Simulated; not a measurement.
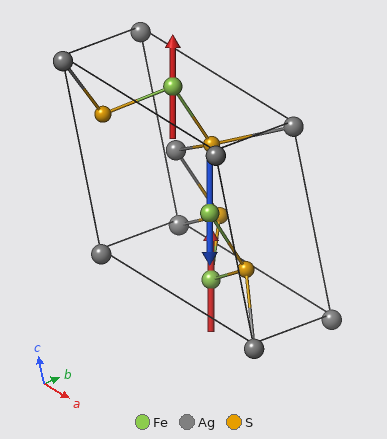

The figure gives a ball-and-stick picture of the atoms, viewed slightly off an axis. One cell (the run's own, in a reduced setting) is framed, with atoms on its boundary repeated. Arrows are the site magnetic moments above 0.25 μB (those induced on non-metal atoms are left out); longer means larger, and red and blue are up and down (without spin-orbit coupling the axis itself is arbitrary).

This is the lowest state found for FeAgS2. All computed values are from DFT, PAW plane waves, r2SCAN+U. Settings: a 500 eV plane-wave basis, k-points about 0.34 Å⁻¹ apart, Fermi-Dirac smearing of 0.1 eV, U_eff = 4.54 eV on Fe d, collinear spins.

> Characterise the magnetic order.

Antiferromagnetic (within this cell). Site moments: 1 Fe +3.4 μB and 1 Fe −3.5 μB. The net spin moment of the whole cell is 0.0 μB.

Where the cell comes from: a known structure type with the cell strained and the atoms shaken on purpose. No relaxation was applied. It was the input of a calculation with the program.

At this level of theory the cell isn't at rest (compressed, at 21 GPa), so its distances can differ from those at equilibrium, the more so the softer the solid, and its magnetic state may change on relaxation.

The run behind this (8 atoms in its input) needed 5.2 min on one thread (processor not recorded). The program was a development build.
